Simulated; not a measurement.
## Run report: AlGaN₂, single-point calculation

AlGaN₂ (P-4m2, 4 atoms in the cell), computed with DFT, PBE, plane waves, PAW, no spin polarisation.

The structure was built on a prototype by a generator; it need not be a known phase. The geometry comes from this level: r2SCAN (a point of a series of volumes). It belongs to a series of runs on one base structure; here: volume +8%. Figures and captions count atoms from 1; the log counts them from 0 in places.

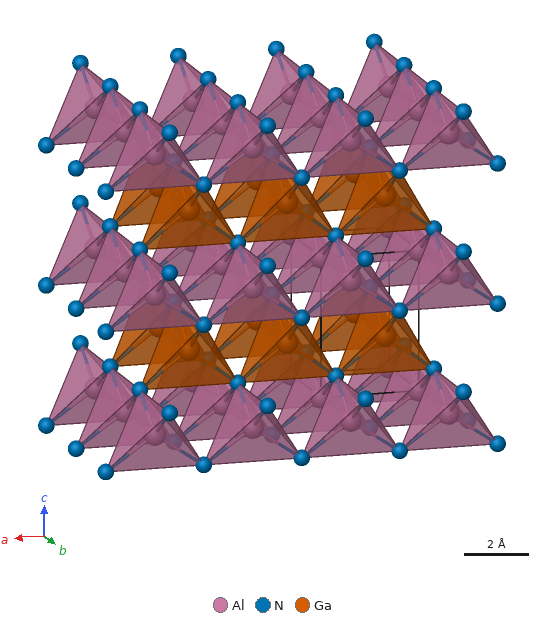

The structure (polyhedral view of the cell of the calculation, repeated 3 × 2 × 2, seen at an oblique angle; polyhedra are completed across the faces of the cell).

Input:
```yaml
crystal:
  lattice:
    - [3.2200241177, 0.0, 0.0]
    - [0.0, 3.2200241177, 0.0]
    - [0.0, 0.0, 4.5376476283]
  atoms:
    - { symbol: Al, position: [0.0, 0.0, 0.0] }
    - { symbol: "N", position: [0.0, 0.5, 0.2390927583] }
    - { symbol: Ga, position: [0.5, 0.5, 0.5] }
    - { symbol: "N", position: [0.5, 0.0, 0.7609072417] }
kpoints:
  mp_grid: { grid: [4, 4, 2] }
hamiltonian:
  xc: pbe
scf:
  occupations: { method: fermi_dirac, width: 0.02 }
  n_extra_bands: 5
output:
  forces: true
  stress: true
  eigenvalues: true
basis:
  ecutwfc: 260
```

Hardware: 2 threads of Arm Neoverse V2, 24 GiB of memory available, shared host.

Run as:
```bash
dft run input.yaml --threads 2 --pin off --max-ram 2764MiB --backend cpu --events-out ev --progress --plain --runs-dir out
```

What the program printed:
```
Warning: basis.ecutwfc = 260 eV is below the records' recommended 420 eV, and the density's cutoff is lower with it unless basis.ecutrho_ratio is high enough to keep the records' density cutoff: compare with a run at a higher cutoff
scf.n_extra_bands = 5 over 13 filled bands (N_el = 26.0): the run solves 18 bands
Engine: dft, aarch64-unknown-linux-gnu
Pseudopotentials: kind: paw
Pseudopotential: Al, paw, valence charge 3, recommended cutoff 420 eV (normal), Al.paw
Pseudopotential: N, paw, valence charge 5, recommended cutoff 420 eV (normal), N.paw
Pseudopotential: Ga, paw, valence charge 13, recommended cutoff 420 eV (normal), Ga.paw
Functional definition: PBE
  parameter kappa = 0.804
  parameter beta = 0.06672455060314922
  exchange = pbe_x(kappa = kappa, mu = beta*pi^2/3)
  correlation = pbe_c(beta = beta)
Crystal: 4 atoms, lattice volume = 47.049 Å³
Basis set: ecut = 260 eV, 451 PW (Γ), exchange–correlation on 36×36×48 points (8 copies of the dense FFT grid, shifted against one another)
Bands: 18, of which v1, the nominal top of the filled ones, is band 13 counted from 1 (12 counted from 0)
Symmetry: 8 space group operations
Space group: P-4m2 (ITA 115), of the structure as read, at distance tolerance 3.6e-5 Å
k-points: 12 of 32
Non-local potential: Al, projectors of the file, l = 0: 2, l = 1: 2, l = 2: 1
Non-local potential: N, projectors of the file, l = 0: 2, l = 1: 2, l = 2: 1
Non-local potential: Ga, projectors of the file, l = 0: 2, l = 1: 2, l = 2: 3, l = 3: 1
PAW form: soft (Blöchl's): semilocal exchange-correlation on the pseudo side does not see the compensation charge
PAW one-centre angular grid: Al, 110 points (default); XC on 64 Gauss nodes
PAW one-centre angular grid: N, 110 points (default); XC on 64 Gauss nodes
PAW one-centre angular grid: Ga, 590 points (default); XC on 64 Gauss nodes
Initial density: superposition of atomic densities (neutral atoms: chi_scale 0, normalization atom), corrected by the library's trained network
Initial wavefunctions: pseudopotential atomic-orbital guess
Functional: x = pbe(κ = 0.804, μ = 0.2195149727645171), c = pbe(β = 0.06672455060314922)
SCF iter   1: F=—  HF=-5089.759268 eV  |F-HF|=—  |Δ(HF+E_count)|=         —  Δρ=2.18e-2  dr2=8.41e-2  ethr=1.77e-3  ⟨swp⟩=5.7  Hψ=1054  notcnv=0
preconditioner: auto → none  [insulator: Δε(μ)=2.107 eV  Ē_g=15.838 eV  σ=0.020 eV  W_gap=1.00  n_scr=14 (ndim 8)  ℏωp=27.6 eV  f_vac=0.001  D(μ)=0.00/eV (n_scr^D=0)  ε∞_Penn≈4.0]
SCF iter   2: F=—  HF=-5089.670648 eV  |F-HF|=—  |Δ(HF+E_count)|=   8.86e-2  Δρ=1.13e-2  dr2=2.48e-2  ethr=3.23e-4  ⟨swp⟩=2.0  Hψ=515  notcnv=0  defer=12
SCF iter   3: F=—  HF=-5089.672430 eV  |F-HF|=—  |Δ(HF+E_count)|=   1.78e-3  Δρ=3.16e-3  dr2=1.33e-3  ethr=9.55e-5  ⟨swp⟩=3.0  Hψ=405  notcnv=0  defer=12
SCF iter   4: F=—  HF=-5089.673155 eV  |F-HF|=—  |Δ(HF+E_count)|=   7.25e-4  Δρ=7.04e-4  dr2=9.03e-5  ethr=5.10e-6  ⟨swp⟩=2.0  Hψ=406  notcnv=0  defer=12
SCF iter   5: F=—  HF=-5089.673416 eV  |F-HF|=—  |Δ(HF+E_count)|=   2.62e-4  Δρ=9.55e-5  dr2=3.32e-6  ethr=3.47e-7  ⟨swp⟩=2.6  Hψ=343  notcnv=0  defer=12
SCF iter   6: F=—  HF=-5089.673417 eV  |F-HF|=—  |Δ(HF+E_count)|=   3.32e-7  Δρ=2.52e-5  dr2=2.42e-7  ethr=1.28e-8  ⟨swp⟩=2.0  Hψ=274  notcnv=0  defer=12
SCF iter   7: F=-5089.673417 eV  HF=-5089.673417 eV  |F-HF|=3.76e-10  |Δ(HF+E_count)|=   6.19e-8  Δρ=3.41e-6  dr2=4.19e-9  ethr=3.85e-10  ⟨swp⟩=7.8  Hψ=924  notcnv=0
SCF 1 converged in 7 iterations: F = -5089.673417 eV  dr2 = 4.19e-9
  greatest PAW one-centre occupation: 0.994 electrons in one spin orbital (limit 2), on the Ga atom at site 2 (counted from 0), in its partial waves of l = 2
SCF converged after 7 iterations
Free energy (F): -5089.673417 eV
Harris-Foulkes:  -5089.673417 eV  (|F-HF|=3.76e-10)
Internal energy: -5089.673417 eV  (E = F + TS)
E sigma→0 (E₀):  -5089.673417 eV
Fermi energy:    8.587210 eV
--- Per-component energies (eV) ---
  E_band       = -27.502996
  E_kinetic    = 405.749430
  E_local      = -2529.134969  (includes V_loc(G=0)·N_el)
  E_nonlocal   = 535.059309
  E_hartree    = 1142.920018
  E_xc         = -230.258181
  E_vxc        = -241.554011  (∫ρ·V_xc dr)
  E_paw        = -2724.478541  (= ΣΔE_a)
  E_vpaw       = -483.448836  (= ΣTr[D̂ρ^β])
  E_aug_tail   = -0.014945  (compensation charges beyond the density's cutoff)
  E_ewald      = -1689.515538
  E_smearing   = -0.000000  (= −TS)
  E_closure    = 0.000000  (closes the sum)
  Σ components = -5089.673417   (vs F -5089.673417, Δ=0.00e0)
--- Forces (eV/Å), atoms counted from 1 ---
  atom   1  Al     0.00000000     0.00000000     0.00000000
  atom   2  N      0.00000000     0.00000000    -0.17637013
  atom   3  Ga    -0.00000000     0.00000000     0.00000000
  atom   4  N     -0.00000000     0.00000000     0.17637013
  max |Σ_I F_I| component: 9.31e-25 eV/Å
--- Stress (GPa, compression-positive) ---
       -5.254203       0.000000       0.000000
        0.000000      -5.254203       0.000000
        0.000000       0.000000      -6.089688
  P = ⅓ Tr σ = -5.5327 GPa (-55.327 kbar)
--- Band table (eV; the first three rows and the last of 12) ---
  k-point 0: bands = ["-7.6014", "-6.9449", "-6.2805", "-6.2805", "-6.2325", "-6.1195", "-4.5374", "2.1909", "5.3441", "5.3441", "7.3074", "7.4881", "7.4881", "9.6706", "10.9851", "14.6778", "18.2294", "18.2294"]
  k-point 1: bands = ["-7.2934", "-6.6317", "-6.2632", "-6.2632", "-6.2097", "-6.0929", "-5.6217", "3.6908", "4.9141", "6.1035", "6.1035", "6.5563", "6.5563", "12.3682", "12.5051", "14.8805", "16.2252", "18.5300"]
  k-point 2: bands = ["-7.2622", "-6.9186", "-6.2745", "-6.2203", "-6.1525", "-6.0780", "-4.4785", "2.5787", "3.8165", "5.0992", "5.7589", "6.6661", "7.4277", "11.7467", "12.5979", "15.6526", "17.4635", "18.2839"]
  k-point 11: bands = ["-6.9225", "-6.9225", "-6.2447", "-6.1734", "-6.1721", "-4.3714", "-4.3714", "2.5030", "3.2782", "3.8839", "4.4786", "4.5426", "4.5426", "13.5305", "13.5305", "15.5927", "17.9163", "17.9163"]
```

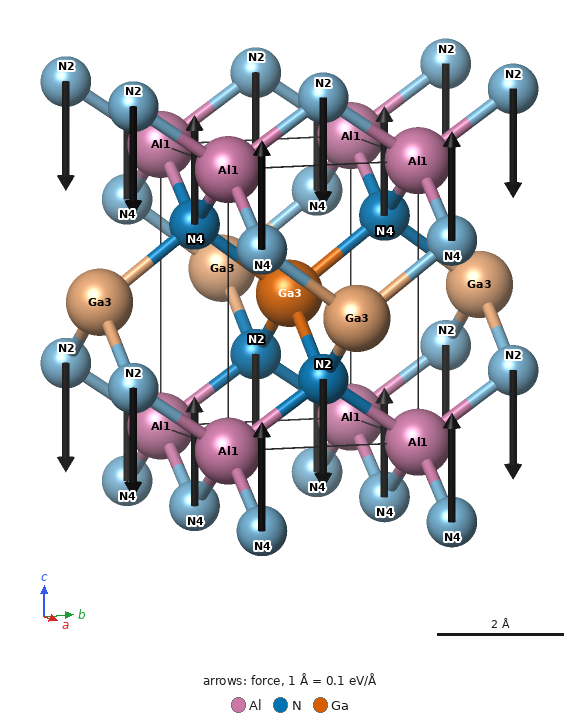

Forces on the atoms as black arrows (ball-and-stick view of the cell of the calculation, seen slightly off an axis; neighbours outside the cell are drawn fainter; atoms are numbered from 1 in the order of the input). The largest act on N2, N4 (0.18 eV/Å). 

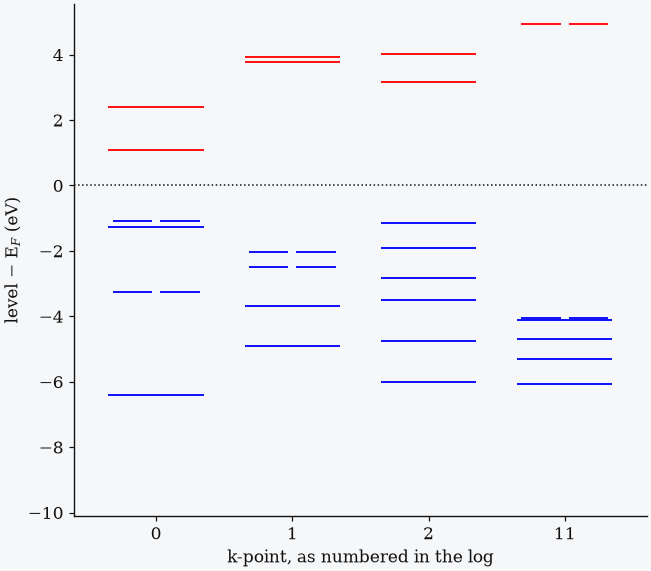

Kohn–Sham levels near the Fermi level (dotted) at the few k-points that the log prints; levels within 0.02 eV of each other stand side by side. Among these points the highest filled and lowest empty levels are 2.18 eV apart, which is the gap on the mesh.

Key numbers:

- outcome: converged
- space group (tolerance 0.01 Å): P-4m2 (115)
- electrons treated: 26
- free energy: −5089.6734 eV
- Fermi energy: 8.587 eV
- gap on the k-point mesh: 2.18 eV
- pressure: −5.53 GPa
- largest force (length of the vector): 0.176 eV/Å
- peak memory: 0.26 GiB

The program warns: the cutoff is below the recommended one. The k-point mesh is coarse for a cell of this size, so the results may not be converged.

Cost: the PBE single point behind this (4 atoms in its input) took 0.44 s (wall time) on 2 threads of Arm Neoverse V2. The machine was shared with other jobs. The program was a development build.
